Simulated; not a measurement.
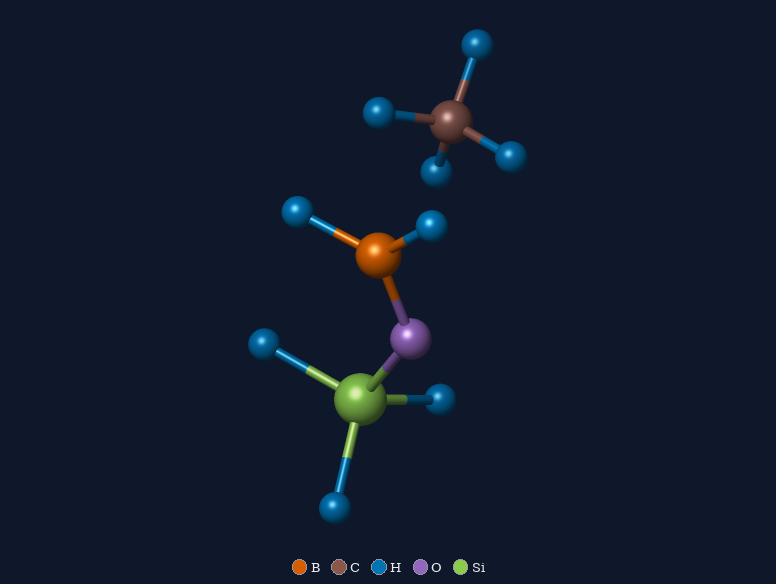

The computed structure is the end point of a PBE0-D4/def2-TZVP optimisation. No frequency run is at hand to confirm it as a minimum.

**What is the molecular formula?**

CH9BOSi, 13 atoms: 1 carbon, 9 hydrogen, 1 boron, 1 oxygen and 1 silicon. Judged by distances it falls into 2 fragments: BH5OSi, CH4.

**Which point group does it belong to?**

C1.

**How many bonds of each kind are drawn?**

4 C–H, 3 Si–H, 2 B–H, 1 O–Si, 1 B–O. Sticks follow a distance rule.

Timing: a run of the PBE0-D4/def2-TZVP calculation behind this (13 atoms in its input) took 5 min of wall time on 4 threads of Arm Neoverse N1. The host was shared, so the time is rough. The program was a development build.
